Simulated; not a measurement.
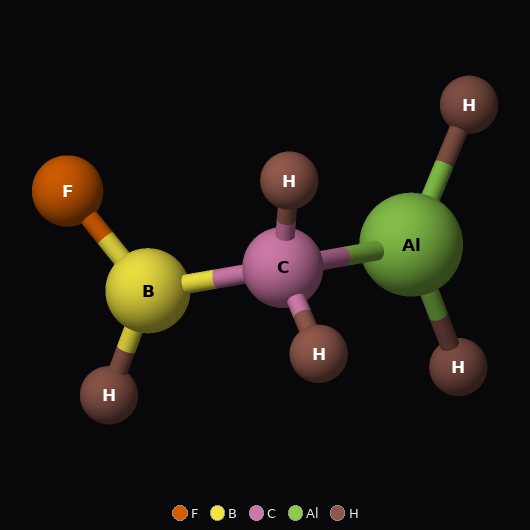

The geometry was computed by an optimisation with PBE0-D4/def2-TZVP. No frequency run is at hand to confirm it as a minimum. Properties computed with RKS PBE0-D4/def2-TZVPP.

Predict the main results.

The species is CH₅AlBF.
- HOMO energy (Kohn–Sham orbital): −8.33 eV
- LUMO energy (Kohn–Sham orbital): −1.76 eV
- HOMO–LUMO gap: 6.57 eV
- dispersion correction: −11.4 kJ/mol

Run time: the PBE0-D4/def2-TZVPP run behind this (9 atoms in its input) took 2.3 s on 2 threads of Arm Neoverse V2. The host was shared with other jobs. The program was a development build.
